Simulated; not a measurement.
## Electronic structure of CH$_{2}$FNOSi in real space

```xyz
7

O    -1.0881   -1.0304    1.4111
Si    0.0693   -0.5823    0.5187
F     1.6218   -0.9431    0.7903
C     0.0361    0.1863   -1.1638
N     0.2118    1.1470   -0.3191
H     0.2581    2.1461   -0.5549
H    -0.0861    0.2867   -2.2531
```

Level of theory: RKS B3LYP/def2-SVP.

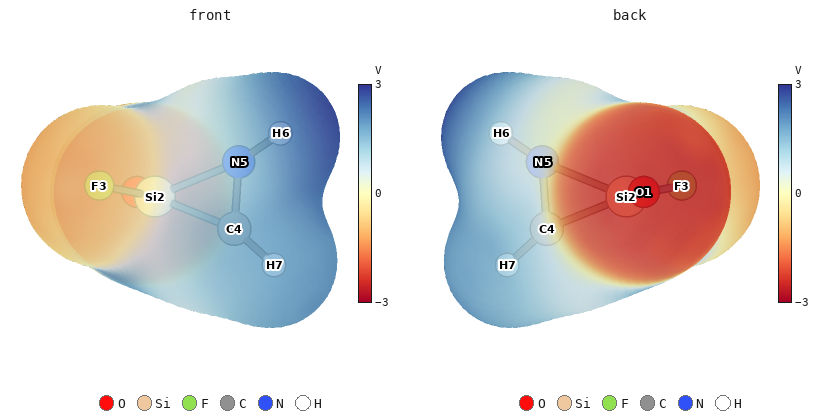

Figure 1. The molecular electrostatic potential painted on the density surface at 0.002 e/bohr³, seen from the front and from behind; the colour scale runs from red (negative) to blue (positive).

### Describe the electrostatic potential map.

The most negative region (about −2.6 V) lies over O1, the most positive (about +2.8 V) over H6. O1 is a likely acceptor of a hydrogen bond.

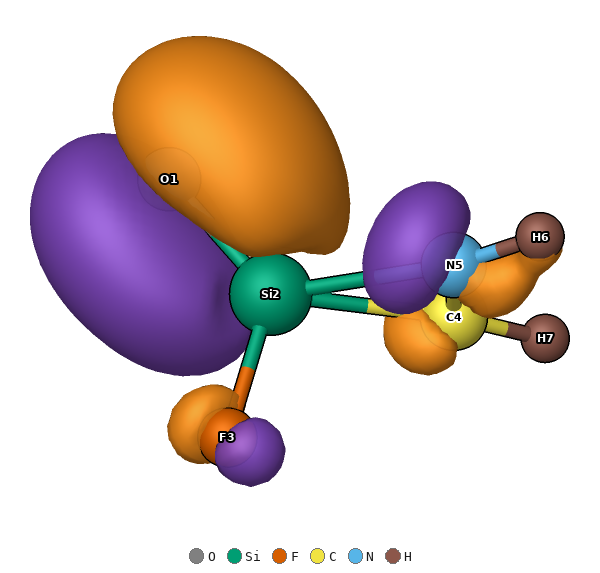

Figure 2. The HOMO−1 at ±0.1 Å⁻³ᐟ² (orange and purple are the two phases), seen from one side.

### What is the character of this orbital?

It lies mainly on O1 (about 75 %); largely a lone pair of O1. Its energy is −7.34 eV.

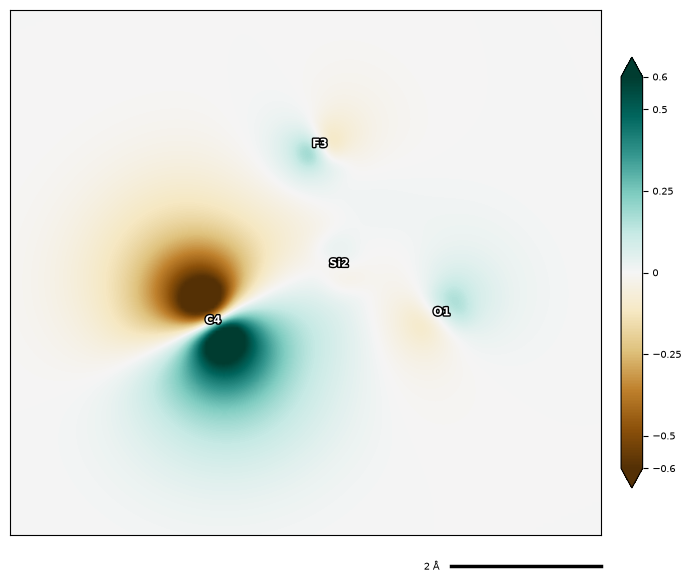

Figure 3. The LUMO on the plane of atoms F3, Si2 and C4 (values in Å⁻³ᐟ²; the overall sign is arbitrary).

### Where does this orbital lie, and at what energy?

Its weight (Hirshfeld) is mainly on C4 (about 50 %) and N5 (about 35 %); π-antibonding (π*) across C4–N5. Its energy is −2.50 eV.

The B3LYP/def2-SVP relaxation behind this (7 atoms in its input) needed 8.9 s of wall time on 2 threads of AMD EPYC 9B45 (Zen 5), with a peak memory of 0.19 GiB. The command was `dft run input.yaml --threads 2 --pin off --max-ram 3072MiB --backend cpu --events-out ev --progress --plain --runs-dir out`. The host was shared, so the time is rough. The program was a development build.
